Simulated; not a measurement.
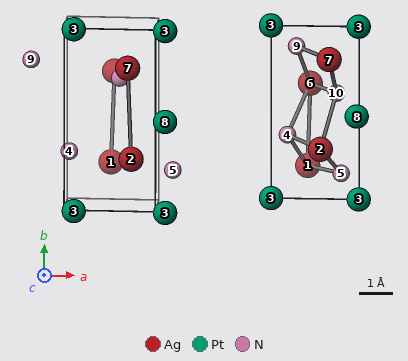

Two geometries of a crystal of Ag$_{2}$PtN$_{2}$ (built on the Bi2SeO2-139 type type), drawn at one scale. One is the start of a relaxation, the other its converged end. A ball-and-stick model of the cell of the calculation, reduced to other axes, seen along the c axis. Lengths and directions refer to the drawn axes.

Level of theory: DFT, PBEsol, plane waves, PAW. Set-up: plane-wave cutoff 420 eV; k-point mesh 8 × 8 × 8; occupations fermi dirac; smearing width 0.05 eV; no spin polarisation; cell and atoms relaxed; force threshold 0.01 eV/Å; at most 120 steps.

Which geometry has the lower energy?

The left one is the relaxed one. Case: shaken. Over 25 accepted moves (29 points after the start) the energy falls by 11.202 eV per cell of the calculation. Largest force component: 3.6 eV/Å at the start, 0.0012 eV/Å at the end. The pressure goes from 5.76 to 0.00 GPa. The line search rejected the trial step at point 4 of the run. The SCF was repeated 3 times at an unchanged geometry on a basis and grid sized afresh for the cell, which shifted the energy by 0.155 eV per cell of the calculation at most. The atom that moves furthest relative to the cell is N9 (1.95 Å in a general direction near −a). Largest moves by element: N 1.95 Å, Ag 0.85 Å, Pt 0.39 Å. The drawn cell changes as follows: a 2.759 → 2.878 Å (+4.3 %), b 5.429 → 5.693 Å (+4.9 %), c 8.378 → 9.556 Å (+14.1 %), α 81.3° → 85.2°, β 81.0° → 81.4°, γ 89.5° → 90.0°; the volume changes by +25.9 %. Near-neighbour distances that change, for instance: Ag1–N9 2.541 → 4.350 Å, Ag7–N9 2.452 → 4.146 Å, Ag2–N10 2.320 → 3.970 Å, N4–Ag6 2.387 → 3.969 Å. New bonds form, among them: N9–N10 (2.08 → 1.11 Å). Bonds break, among them: Ag1–N5 (2.37 → 3.31 Å), Ag1–N9 (2.54 → 4.35 Å), Ag2–N10 (2.32 → 3.97 Å), Ag2–N4 (2.24 → 3.31 Å). Among the angles between lasting bonds that change: Ag2–N4–N5 70.2° → 146.9°, Ag1–N5–N4 76.3° → 146.9°, Ag6–Ag1–Ag6 167.1° → 175.5°. The space group (tolerance 0.01 Å) goes from P1 (No. 1) to C2/c (No. 15).

Limits of the set-up: layers or molecules are held without a dispersion correction, so their spacing is unreliable.

The PBEsol relaxation behind this (10 atoms in its input) took 24 min on 2 threads of Intel Xeon 6975P-C (Granite Rapids), with a peak memory of 2.1 GiB. The command was `dft run input.yaml --threads 2 --pin off --max-ram 2211MiB --backend cpu --events-out ev --progress --plain --runs-dir out`. The host was shared, and the program was a development build.
